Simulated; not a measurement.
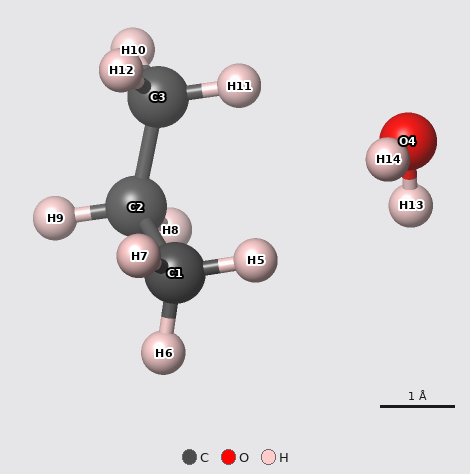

**Figure 1.** The structure as given in the input (ball-and-stick view, seen at a tilt; atoms are numbered from 1 in the order of the input).

# Run report: C3H10O, geometry relaxation

C3H10O, SMILES CCC.O, computed with RKS B3LYP-D4/def2-TZVPP.

Figures and captions count atoms from 1; the log counts them from 0 in places.

Output
```
The last accepted step is kept in [file] (removed where the run ends without a failure and the disk answers)
Engine: dft, aarch64-unknown-linux-gnu
Functional definition: B3LYP
  parameter a0 = 0.2
  parameter ax = 0.72
  parameter ac = 0.81
  exchange = (1 - a0 - ax)*slater_x + ax*b88_x + a0*exact_x
  correlation = (1 - ac)*vwn_rpa_c + ac*lyp_c
1281 factors; their error is unknown
mean field evaluation 1: about -5309.2810 eV, gradient 8.5e1 eV
mean field evaluation 2: about -5292.5951 eV, gradient 1.2e2 eV
mean field evaluation 4: about -5324.1090 eV, gradient 6.6e0 eV
mean field evaluation 8: about -5324.1885 eV, gradient 6.9e-2 eV
mean field evaluation 16: about -5324.1675 eV, gradient 4.8e-5 eV
mean field -5324.16748739 eV, -195.6595463113 hartree, gradient 1.2e-5 eV, S^2 0.000000; 0 other end points of the search recorded, 0 dependent functions left out
the calculation of the forces begins
reference -5324.16778760 eV, -195.6595573438 hartree; 18, 18 occupied and 246, 246 virtual orbitals, 1281 factors
relax step   1: F+E_penalty+E_count = -5324.44711613 eV  Δ(F+E_penalty+E_count) = +0.000e0 eV  max|allowed force component| = 9.226e-1 eV/Å  Δτ_max = 0.0000 Å  (28 SCF iters, accepted)
these checks for a lower state are left out or cut short: starts, cluster_reference, orbital_swaps, neighbouring_geometries, increment
1281 factors; their error is unknown
mean field -5324.23018537 eV, -195.6618504195 hartree, gradient 2.4e-5 eV, S^2 0.000000; 0 other end points of the search recorded, 0 dependent functions left out
[... from here on the field's lines of each further geometry are left out, up to the last ...]
relax step   2: F+E_penalty+E_count = -5324.50143392 eV  Δ(F+E_penalty+E_count) = -5.432e-2 eV  max|allowed force component| = 8.970e-1 eV/Å  Δτ_max = 0.1952 Å  (30 SCF iters, accepted)
relax step   3: F+E_penalty+E_count = -5324.51399058 eV  Δ(F+E_penalty+E_count) = -1.256e-2 eV  max|allowed force component| = 6.676e-1 eV/Å  Δτ_max = 0.0776 Å  (31 SCF iters, accepted)
relax step   4: F+E_penalty+E_count = -5324.52231432 eV  Δ(F+E_penalty+E_count) = -8.324e-3 eV  max|allowed force component| = 4.864e-2 eV/Å  Δτ_max = 0.0420 Å  (30 SCF iters, accepted)
relax step   5: F+E_penalty+E_count = -5324.50975477 eV  Δ(F+E_penalty+E_count) = +1.256e-2 eV  max|allowed force component| = 4.966e-1 eV/Å  Δτ_max = 0.0535 Å  (30 SCF iters, rejected (line search))
relax step   6: F+E_penalty+E_count = -5324.52282616 eV  Δ(F+E_penalty+E_count) = -5.118e-4 eV  max|allowed force component| = 1.702e-2 eV/Å  Δτ_max = 0.0268 Å  (31 SCF iters, accepted)
relax step   7: F+E_penalty+E_count = -5324.52061104 eV  Δ(F+E_penalty+E_count) = +2.215e-3 eV  max|allowed force component| = 4.987e-1 eV/Å  Δτ_max = 0.0979 Å  (29 SCF iters, rejected (line search))
relax step   8: F+E_penalty+E_count = -5324.52305639 eV  Δ(F+E_penalty+E_count) = -2.302e-4 eV  max|allowed force component| = 2.349e-2 eV/Å  Δτ_max = 0.0233 Å  (29 SCF iters, accepted)
relax step   9: F+E_penalty+E_count = -5324.52291012 eV  Δ(F+E_penalty+E_count) = +1.463e-4 eV  max|allowed force component| = 1.931e-1 eV/Å  Δτ_max = 0.0488 Å  (30 SCF iters, rejected (line search))
relax step  10: F+E_penalty+E_count = -5324.52326673 eV  Δ(F+E_penalty+E_count) = -2.103e-4 eV  max|allowed force component| = 8.469e-3 eV/Å  Δτ_max = 0.0244 Å  (31 SCF iters, accepted)
relax step  11: F+E_penalty+E_count = -5324.52344104 eV  Δ(F+E_penalty+E_count) = -1.743e-4 eV  max|allowed force component| = 4.983e-2 eV/Å  Δτ_max = 0.0243 Å  (31 SCF iters, accepted)
relax step  12: F+E_penalty+E_count = -5324.52365296 eV  Δ(F+E_penalty+E_count) = -2.119e-4 eV  max|allowed force component| = 8.512e-2 eV/Å  Δτ_max = 0.0366 Å  (30 SCF iters, accepted)
relax step  13: F+E_penalty+E_count = -5324.52387442 eV  Δ(F+E_penalty+E_count) = -2.215e-4 eV  max|allowed force component| = 8.261e-2 eV/Å  Δτ_max = 0.0306 Å  (29 SCF iters, accepted)
relax step  14: F+E_penalty+E_count = -5324.52406892 eV  Δ(F+E_penalty+E_count) = -1.945e-4 eV  max|allowed force component| = 1.014e-1 eV/Å  Δτ_max = 0.0401 Å  (30 SCF iters, accepted)
relax step  15: F+E_penalty+E_count = -5324.52417429 eV  Δ(F+E_penalty+E_count) = -1.054e-4 eV  max|allowed force component| = 8.550e-2 eV/Å  Δτ_max = 0.0237 Å  (30 SCF iters, accepted)
relax step  16: F+E_penalty+E_count = -5324.52434413 eV  Δ(F+E_penalty+E_count) = -1.698e-4 eV  max|allowed force component| = 1.516e-3 eV/Å  Δτ_max = 0.0164 Å  (31 SCF iters, accepted)
relax step  17: F+E_penalty+E_count = -5324.52439173 eV  Δ(F+E_penalty+E_count) = -4.760e-5 eV  max|allowed force component| = 5.775e-3 eV/Å  Δτ_max = 0.0239 Å  (31 SCF iters, accepted)
relax step  18: F+E_penalty+E_count = -5324.52441561 eV  Δ(F+E_penalty+E_count) = -2.389e-5 eV  max|allowed force component| = 3.192e-2 eV/Å  Δτ_max = 0.0329 Å  (31 SCF iters, accepted)
relax step  19: F+E_penalty+E_count = -5324.52442795 eV  Δ(F+E_penalty+E_count) = -1.234e-5 eV  max|allowed force component| = 1.093e-2 eV/Å  Δτ_max = 0.0097 Å  (31 SCF iters, accepted)
the calculation of the forces begins
reference -5324.25792292 eV, -195.6628697558 hartree; 18, 18 occupied and 246, 246 virtual orbitals, 1281 factors
relax step  20: F+E_penalty+E_count = -5324.52443504 eV  Δ(F+E_penalty+E_count) = -7.085e-6 eV  max|allowed force component| = 8.672e-4 eV/Å  Δτ_max = 0.0110 Å  (31 SCF iters, accepted)
1281 factors; their error is unknown
mean field evaluation 160: about -5292.1322 eV, gradient 1.2e2 eV
```

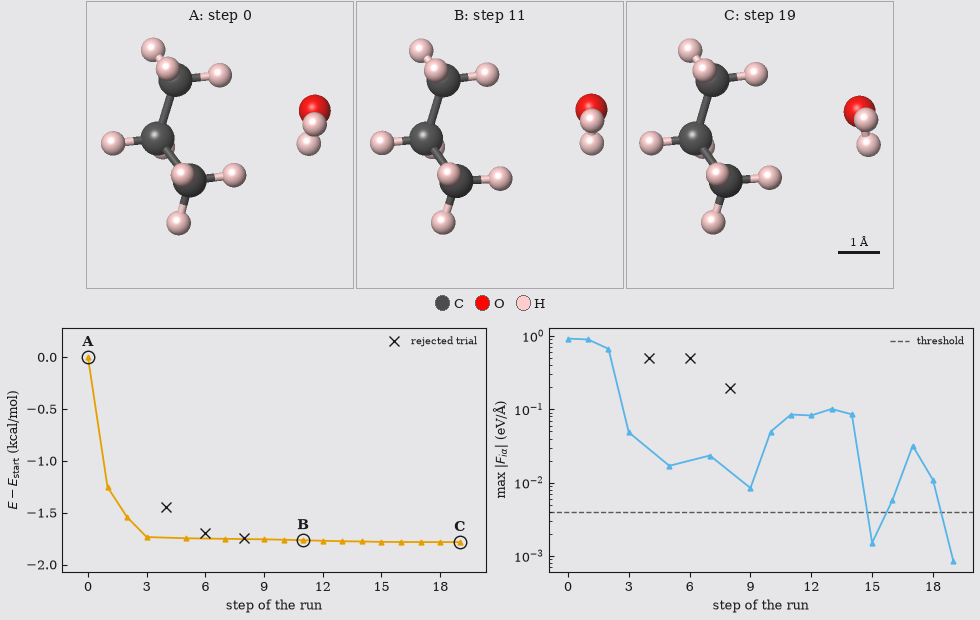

**Figure 2.** Frames of the relaxation (ball-and-stick view, seen at a tilt) above the curves, on which the letters mark them (the first geometry is step 0 here and step 1 in the log).

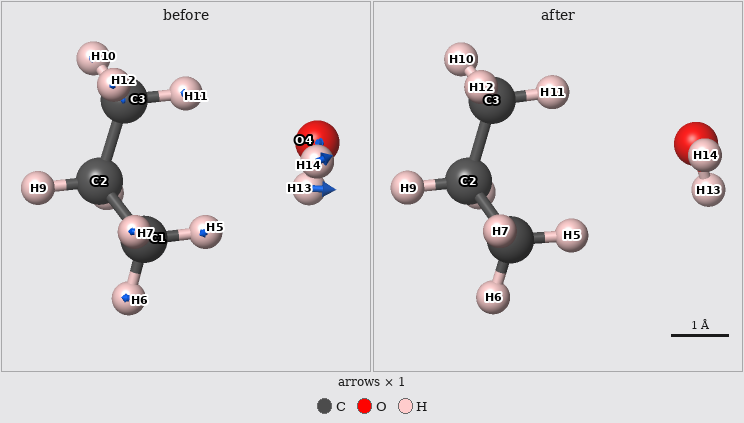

**Figure 3.** Before (left) and after (right) the relaxation, at one scale (ball-and-stick view, seen at a tilt). The blue arrows give the displacements, at true length. The atom that moves furthest after the best rigid fit is H13 (0.49 Å). Largest moves by element: H 0.49 Å, O 0.16 Å, C 0.10 Å. Distances before and after: C1–H5 1.110 → 1.092 Å, O4–H13 0.975 → 0.961 Å. Among the angles that change: H13–O4–H14 102.4° → 105.0°. After 19 geometry steps the energy has fallen by 1.78 kcal/mol. Largest force component: 0.92 eV/Å at the start, 0.00087 eV/Å at the end. The line search rejected the trial steps at points 4, 6, 8 (counted from 0) and went back. (Atoms are counted from 1 in the order of the input.)

```
mean field -5324.25761435 eV, -195.6628584160 hartree, gradient 1.4e-5 eV, S^2 0.000000; 1 other end points of the search recorded, 0 dependent functions left out
the calculation of the forces begins
reference -5324.25792292 eV, -195.6628697558 hartree; 18, 18 occupied and 246, 246 virtual orbitals, 1281 factors
Total energy: -5324.52474361 eV, -195.6726752352 hartree
Atom 0 at    -1.242675     0.812694    -0.522472 Å, force    -0.000422     0.000278    -0.000731 eV/Å
Atom 1 at    -0.248898     0.191553    -1.501592 Å, force     0.000862    -0.000227     0.000867 eV/Å
Atom 2 at     1.199575     0.328906    -1.037897 Å, force     0.000318     0.000046     0.000004 eV/Å
Atom 3 at     0.444590    -1.171540     2.284720 Å, force    -0.000587     0.000336     0.000466 eV/Å
Atom 4 at    -1.161329     0.340592     0.458528 Å, force    -0.000197     0.000051    -0.000697 eV/Å
Atom 5 at    -2.272388     0.701031    -0.866332 Å, force     0.000144     0.000067     0.000536 eV/Å
Atom 6 at    -1.050111     1.880271    -0.392415 Å, force    -0.000014    -0.000262     0.000125 eV/Å
Atom 7 at    -0.487122    -0.867145    -1.635992 Å, force     0.000017     0.000078     0.000128 eV/Å
Atom 8 at    -0.367733     0.656344    -2.484423 Å, force    -0.000265    -0.000023     0.000348 eV/Å
Atom 9 at     1.892352    -0.114364    -1.755078 Å, force     0.000026     0.000247    -0.000139 eV/Å
Atom 10 at     1.346496    -0.166363    -0.076895 Å, force    -0.000369    -0.000257    -0.000156 eV/Å
Atom 11 at     1.473912     1.380155    -0.920022 Å, force    -0.000070     0.000049    -0.000327 eV/Å
Atom 12 at    -0.382174    -1.653328     2.373288 Å, force    -0.000148    -0.000564    -0.000273 eV/Å
Atom 13 at     0.284985    -0.324687     2.710112 Å, force     0.000704     0.000182    -0.000151 eV/Å
Dipole moment:    -0.309790     0.072376     0.206064 e Å
```

Trajectory as extended XYZ (Å, eV, eV/Å), 8 of the 20 frames kept, from step=1 to step=20
```
14
Properties=species:S:1:pos:R:3:forces:R:3 step=1 energy=-5324.44712
C    -1.2338    0.7603   -0.4370   -0.2382   0.1992   0.3299
C    -0.2471    0.1773   -1.4517   -0.1711  -0.2383  -0.5015
C     1.2052    0.2746   -0.9775    0.4086   0.0446   0.1949
O     0.4711   -1.0432    2.1993   -0.9226   0.3346   0.0659
H    -1.1003    0.2625    0.5459   -0.1649   0.2846  -0.5206
H    -2.2903    0.6320   -0.7489    0.5574   0.0545   0.1428
H    -1.0589    1.8456   -0.2785   -0.0796  -0.5554  -0.0980
H    -0.5025   -0.8893   -1.6396    0.1375   0.5454   0.1163
H    -0.3695    0.6899   -2.4314    0.0752  -0.2462   0.5206
H     1.9086   -0.1897   -1.6982   -0.3793   0.2321   0.3626
H     1.3221   -0.2341    0.0026    0.0064   0.2753  -0.5805
H     1.5142    1.3336   -0.8461   -0.1716  -0.5328  -0.0723
H    -0.3612   -1.4695    1.9236    0.6065   0.1327   0.1623
H     0.1719   -0.1560    2.4710    0.3360  -0.5304  -0.1222
14
Properties=species:S:1:pos:R:3:forces:R:3 step=4 energy=-5324.52231
C    -1.2468    0.7937   -0.4910   -0.0350   0.0087  -0.0314
C    -0.2531    0.1816   -1.4753    0.0228  -0.0348   0.0486
C     1.1941    0.3009   -1.0035    0.0255  -0.0002  -0.0144
O     0.4821   -1.1471    2.3827    0.0007  -0.0058  -0.0029
H    -1.1939    0.2989    0.4814    0.0249   0.0009  -0.0094
H    -2.2739    0.7057   -0.8485   -0.0066   0.0149  -0.0017
H    -1.0379    1.8537   -0.3321   -0.0097   0.0076   0.0085
H    -0.4983   -0.8730   -1.6274   -0.0055  -0.0049  -0.0165
H    -0.3632    0.6629   -2.4509   -0.0107   0.0037   0.0107
H     1.8856   -0.1387   -1.7238    0.0020   0.0072  -0.0061
H     1.3406   -0.2076   -0.0491   -0.0141  -0.0003   0.0059
H     1.4761    1.3482   -0.8710    0.0039   0.0024  -0.0004
H    -0.3371   -1.5565    2.0910    0.0080   0.0121   0.0105
H     0.2551   -0.2285    2.5510   -0.0061  -0.0115  -0.0014
14
Properties=species:S:1:pos:R:3:forces:R:3 step=6 energy=-5324.52283
C    -1.2489    0.7984   -0.4968   -0.0099   0.0005  -0.0111
C    -0.2529    0.1812   -1.4760    0.0080  -0.0085   0.0170
C     1.1941    0.3030   -1.0040    0.0070  -0.0020  -0.0047
O     0.4887   -1.1532    2.3738   -0.0050  -0.0037  -0.0042
H    -1.1932    0.3087    0.4779    0.0085   0.0004  -0.0025
H    -2.2757    0.7085   -0.8542   -0.0048   0.0049  -0.0011
H    -1.0412    1.8594   -0.3426   -0.0041   0.0071   0.0024
H    -0.4985   -0.8736   -1.6260   -0.0026  -0.0045  -0.0058
H    -0.3629    0.6595   -2.4530   -0.0035   0.0017  -0.0001
H     1.8863   -0.1374   -1.7233    0.0016   0.0022  -0.0025
H     1.3386   -0.2031   -0.0481   -0.0036  -0.0006   0.0028
H     1.4751    1.3508   -0.8739    0.0022   0.0030   0.0002
H    -0.3387   -1.5682    2.1151    0.0075   0.0047   0.0078
H     0.2586   -0.2398    2.5646   -0.0012  -0.0051   0.0016
14
Properties=species:S:1:pos:R:3:forces:R:3 step=9 energy=-5324.52291 accepted=F
C    -1.2504    0.8063   -0.5083    0.0137  -0.0077   0.0112
C    -0.2526    0.1830   -1.4822   -0.0063   0.0144  -0.0076
C     1.1944    0.3073   -1.0101   -0.0124  -0.0033   0.0037
O     0.5006   -1.1555    2.3406   -0.1931   0.1126   0.0316
H    -1.1896    0.3240    0.4696   -0.0022  -0.0007   0.0032
H    -2.2773    0.7122   -0.8641   -0.0058  -0.0046  -0.0044
H    -1.0456    1.8691   -0.3619    0.0031   0.0058  -0.0040
H    -0.4986   -0.8723   -1.6284    0.0001  -0.0047   0.0051
H    -0.3625    0.6567   -2.4613    0.0034   0.0019  -0.0114
H     1.8870   -0.1342   -1.7281    0.0042  -0.0041  -0.0049
H     1.3366   -0.1958   -0.0525    0.0017  -0.0002   0.0034
H     1.4746    1.3556   -0.8831    0.0010   0.0070   0.0009
H    -0.3413   -1.5949    2.1791    0.1114   0.0077   0.0094
H     0.2541   -0.2675    2.6242    0.0811  -0.1239  -0.0362
14
Properties=species:S:1:pos:R:3:forces:R:3 step=12 energy=-5324.52365
C    -1.2492    0.8061   -0.5100    0.0035  -0.0009   0.0050
C    -0.2520    0.1858   -1.4861   -0.0021   0.0025  -0.0031
C     1.1949    0.3096   -1.0136   -0.0029   0.0003   0.0022
O     0.4942   -1.1569    2.3341   -0.0851   0.0124   0.0054
H    -1.1857    0.3229    0.4672    0.0005  -0.0004   0.0003
H    -2.2767    0.7096   -0.8644   -0.0007  -0.0008  -0.0019
H    -1.0465    1.8695   -0.3636    0.0003   0.0014  -0.0027
H    -0.4972   -0.8698   -1.6329    0.0004  -0.0001   0.0009
H    -0.3621    0.6606   -2.4650    0.0010   0.0000  -0.0030
H     1.8879   -0.1310   -1.7320    0.0009  -0.0006  -0.0012
H     1.3366   -0.1949   -0.0565   -0.0005  -0.0003  -0.0001
H     1.4750    1.3580   -0.8848    0.0001   0.0019  -0.0011
H    -0.3492   -1.6048    2.2166    0.0553   0.0025   0.0031
H     0.2596   -0.2707    2.6246    0.0293  -0.0179  -0.0038
14
Properties=species:S:1:pos:R:3:forces:R:3 step=15 energy=-5324.52417
C    -1.2469    0.8106   -0.5188   -0.0047  -0.0031   0.0074
C    -0.2509    0.1894   -1.4956    0.0003  -0.0003   0.0053
C     1.1960    0.3181   -1.0247    0.0041  -0.0026   0.0000
O     0.4751   -1.1569    2.2950   -0.0855   0.0141   0.0282
H    -1.1768    0.3321    0.4602    0.0044   0.0004  -0.0061
H    -2.2751    0.7082   -0.8697   -0.0015   0.0014  -0.0020
H    -1.0478    1.8757   -0.3794   -0.0001   0.0017  -0.0025
H    -0.4936   -0.8675   -1.6371    0.0005   0.0006   0.0012
H    -0.3634    0.6598   -2.4764    0.0008   0.0007  -0.0008
H     1.8895   -0.1248   -1.7414    0.0017   0.0008  -0.0017
H     1.3382   -0.1818   -0.0653   -0.0046   0.0017  -0.0037
H     1.4744    1.3676   -0.9011   -0.0002   0.0011  -0.0013
H    -0.3597   -1.6354    2.3046    0.0591   0.0150  -0.0062
H     0.2703   -0.3010    2.6833    0.0257  -0.0318  -0.0179
14
Properties=species:S:1:pos:R:3:forces:R:3 step=17 energy=-5324.52439
C    -1.2450    0.8127   -0.5220    0.0026   0.0010   0.0001
C    -0.2500    0.1912   -1.4998   -0.0015  -0.0011  -0.0030
C     1.1979    0.3243   -1.0329   -0.0029   0.0026  -0.0007
O     0.4623   -1.1697    2.3023   -0.0058  -0.0029  -0.0015
H    -1.1684    0.3377    0.4580   -0.0004  -0.0002   0.0019
H    -2.2741    0.7053   -0.8689    0.0010  -0.0007  -0.0003
H    -1.0493    1.8792   -0.3879   -0.0003  -0.0003   0.0000
H    -0.4905   -0.8666   -1.6372    0.0001   0.0003  -0.0003
H    -0.3659    0.6584   -2.4818    0.0003  -0.0003  -0.0002
H     1.8909   -0.1191   -1.7497   -0.0005  -0.0005   0.0004
H     1.3420   -0.1730   -0.0726    0.0019  -0.0007   0.0018
H     1.4743    1.3747   -0.9126    0.0003  -0.0003   0.0005
H    -0.3708   -1.6474    2.3414    0.0057   0.0042   0.0009
H     0.2762   -0.3135    2.6971   -0.0005  -0.0012   0.0004
14
Properties=species:S:1:pos:R:3:forces:R:3 step=20 energy=-5324.52444
C    -1.2427    0.8127   -0.5225   -0.0004   0.0003  -0.0007
C    -0.2489    0.1916   -1.5016    0.0009  -0.0002   0.0009
C     1.1996    0.3289   -1.0379    0.0003   0.0000   0.0000
O     0.4446   -1.1715    2.2847   -0.0006   0.0003   0.0005
H    -1.1613    0.3406    0.4585   -0.0002   0.0001  -0.0007
H    -2.2724    0.7010   -0.8663    0.0001   0.0001   0.0005
H    -1.0501    1.8803   -0.3924    0.0000  -0.0003   0.0001
H    -0.4871   -0.8671   -1.6360    0.0000   0.0001   0.0001
H    -0.3677    0.6563   -2.4844   -0.0003   0.0000   0.0003
H     1.8924   -0.1144   -1.7551    0.0000   0.0002  -0.0001
H     1.3465   -0.1664   -0.0769   -0.0004  -0.0003  -0.0002
H     1.4739    1.3802   -0.9200   -0.0001   0.0000  -0.0003
H    -0.3822   -1.6533    2.3733   -0.0001  -0.0006  -0.0003
H     0.2850   -0.3247    2.7101    0.0007   0.0002  -0.0002
```

The run was set up as follows.

Input file
```yaml
crystal:
  periodic: [false, false, false]
  atoms:
    - { symbol: C, position_ang: [-1.23379388, 0.76027018, -0.43704751] }
    - { symbol: C, position_ang: [-0.24710366, 0.17728098, -1.45172055] }
    - { symbol: C, position_ang: [1.20515912, 0.27456334, -0.9774709] }
    - { symbol: O, position_ang: [0.4710574, -1.04317474, 2.1992859] }
    - { symbol: H, position_ang: [-1.10028519, 0.26253221, 0.54593813] }
    - { symbol: H, position_ang: [-2.29028895, 0.63203333, -0.74887558] }
    - { symbol: H, position_ang: [-1.058911, 1.84559433, -0.27853324] }
    - { symbol: H, position_ang: [-0.50252601, -0.88929115, -1.63959782] }
    - { symbol: H, position_ang: [-0.36947219, 0.68992021, -2.43138276] }
    - { symbol: H, position_ang: [1.90862264, -0.18965549, -1.69817206] }
    - { symbol: H, position_ang: [1.3221303, -0.23406115, 0.00256493] }
    - { symbol: H, position_ang: [1.51424747, 1.33364137, -0.8460525] }
    - { symbol: H, position_ang: [-0.36121474, -1.46954369, 1.92355906] }
    - { symbol: H, position_ang: [0.17185868, -0.15598974, 2.4710349] }
basis:
  gaussian: { orbitals: def2-TZVPP }
hamiltonian:
  xc: { name: B3LYP }
  dispersion: d4
relax:
  f_tol: 0.004
  max_steps: 150
```

Command:
```bash
dft run input.yaml --threads 4 --pin off --max-ram 10240MiB --backend cpu --events-out ev --progress --plain --runs-dir out
```

Summary

| quantity | value |
| --- | --- |
| outcome | converged |
| total energy | −5324.5247 eV |
| mean-field energy | −5324.2579 eV |
| SCF solution under orbital rotations | stable |
| largest force (length of the vector) at the end | 0.001 eV/Å |
| hardware | 4 threads of Arm Neoverse V2, 24 GiB of memory available, shared host |
| wall time | 63 s (CPU time 4 min) |
| peak memory | 0.68 GiB |
